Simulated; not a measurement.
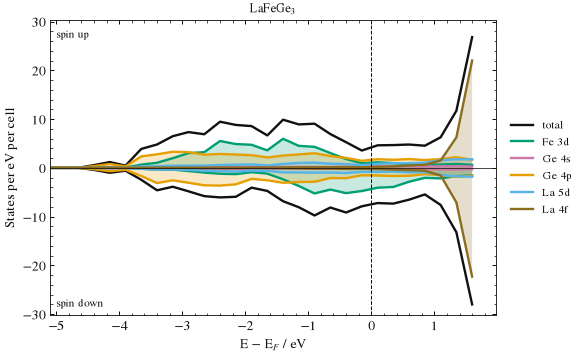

Density of states. Energies are counted from the Fermi level. The partial curves are projected on Löwdin-orthogonalised atomic shells. Spin-down states are drawn negative.

System: LaFeGe$_{3}$ (slab), 15 atoms in the cell.

```yaml
crystal:
  lattice:
    - [4.59479, 0.00000, 0.00000]
    - [2.45644, -5.61210, 0.00000]
    - [0.00000, 0.00000, 20.15885]
  atoms:
    - { symbol: La, position: [0.08630, 0.86936, 0.08927] }
    - { symbol: La, position: [0.25883, 0.53960, 0.29045] }
    - { symbol: La, position: [0.40775, 0.20966, 0.50278] }
    - { symbol: Fe, position: [0.36076, 0.28345, 0.02063] }
    - { symbol: Fe, position: [0.51435, 0.96317, 0.22407] }
    - { symbol: Fe, position: [0.70402, 0.66348, 0.42982] }
    - { symbol: Ge, position: [0.69153, 0.58945, 0.17964] }
    - { symbol: Ge, position: [0.85911, 0.26772, 0.38721] }
    - { symbol: Ge, position: [0.01674, 0.96008, 0.58900] }
    - { symbol: Ge, position: [0.73737, 0.45487, 0.03895] }
    - { symbol: Ge, position: [0.96001, 0.10365, 0.25193] }
    - { symbol: Ge, position: [0.12379, 0.79725, 0.45704] }
    - { symbol: Ge, position: [0.34848, 0.27385, 0.13758] }
    - { symbol: Ge, position: [0.52246, 0.98337, 0.34915] }
    - { symbol: Ge, position: [0.70686, 0.63961, 0.54801] }
```

Level of theory: DFT with PBE, PAW plane waves, spin-polarised, 4×3×1 k mesh, 420 eV cutoff.

**What is the density of states at the Fermi level?**

It is a metal. The density of states at the Fermi level is about 12 per eV and cell (mean within 0.25 eV), or 0.78 per atom.

**What carries the states at the Fermi level?**

By projected weight, the states within 0.3 eV of the Fermi level are Fe 3d (50 %), Ge 4p (30 %) and La 5d (15 %).

**How spin-polarised are the states at the Fermi level?**

At the Fermi level spin up gives about 4.1 and spin down about 7.5 states per eV, a polarisation (up − down)/(up + down) of about −0.3.

**Is the cell magnetic? Give the net moment.**

The two spin channels differ: the cell has a net moment of 3.6 μB, with spin up in the majority.

The atoms aren't at rest in this cell (largest force 1.2 eV/Å), so the relaxed material can differ.

Timing: the run behind this (15 atoms in its input) needed 1.9 min of wall time on 2 threads (processor not recorded). The program was a development build.
